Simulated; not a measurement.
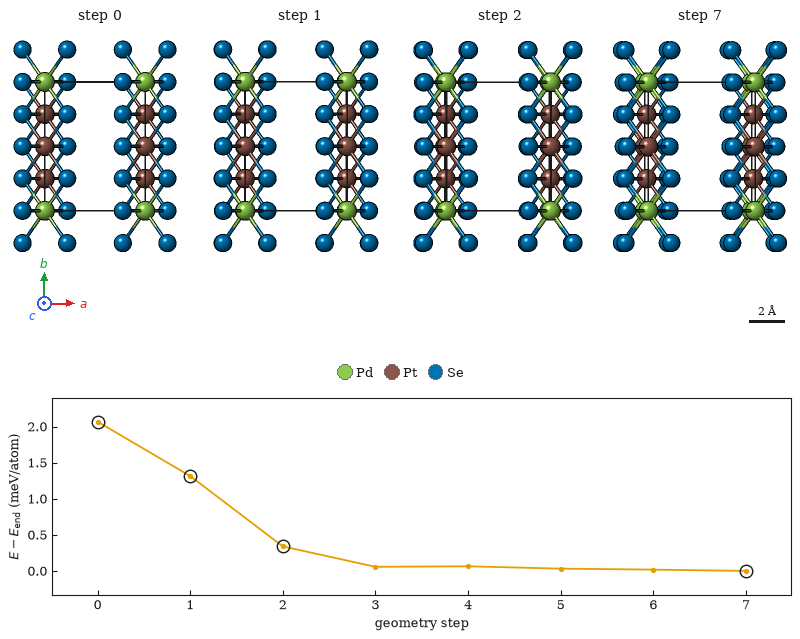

Frames of a relaxation of solid PdPt$_{3}$Se$_{8}$ (a generated structure, set up in P2/m), marked on the history of the run. The picture is a ball-and-stick view of the cell of the calculation, seen along the c axis.

Method: DFT PBE, scalar-relativistic, plane waves, PAW. Set-up: plane-wave cutoff 420 eV; k-point mesh 6 × 6 × 6; occupations gaussian; smearing width 0.01 eV; no spin polarisation; cell and atoms relaxed; force threshold 0.01 eV/Å; at most 80 steps.

> Describe the path.

The run was cut off at its time limit before the relaxation converged, so the last structure is only a point on the way. The energy falls by 2.1 meV per atom in 7 geometry steps. Largest force component: 0.031 eV/Å at the start, 0.018 eV/Å at the end. The pressure goes from 0.00 to 0.00 GPa. The largest moves relative to the cell, 0.12 Å, are those of Se atoms. Pt and Pd stay in place. Cell: a 5.882 → 6.246 Å (+6.2 %), b 7.531 → 7.504 Å (−0.4 %), c 6.505 → 6.495 Å (−0.1 %), β 95.0° → 91.2°. Volume +6.0 %. Among the contacts that change: Pd–Se 2.538 → 2.533 Å. The space group stays P2/m (No. 10). The run took 12 min on 4 threads of Intel(R) Xeon(R) Processor @ 2.50GHz (Skylake/Cascade Lake), with other jobs on the host, peak memory 2.2 GiB. From step 0 to 1: Se atoms move most (0.03 Å), volume +1.6 %, energy −0.8 meV per atom. From step 1 to 2: Se atoms move most (0.04 Å), volume +2.2 %, energy −1.0 meV per atom. From step 2 to 7: Se atoms move most (0.05 Å), volume +2.1 %, energy −0.3 meV per atom.

```tsv
step	E − E(0), meV/atom	largest force component, eV/Å	pressure, GPa	volume, Å³/atom
0	0.00	0.0315	0.00	23.919
1	-0.75	0.0428	0.12	24.305
2	-1.73	0.0356	0.22	24.851
3	-2.01	0.0141	-0.01	25.419
4	-2.00	0.0319	0.00	25.506
5	-2.04	0.0034	0.00	25.471
6	-2.05	0.0083	-0.01	25.431
7	-2.07	0.0180	0.00	25.365
```

Limits of the set-up: layers or molecules are held without a dispersion correction, so their spacing is unreliable.
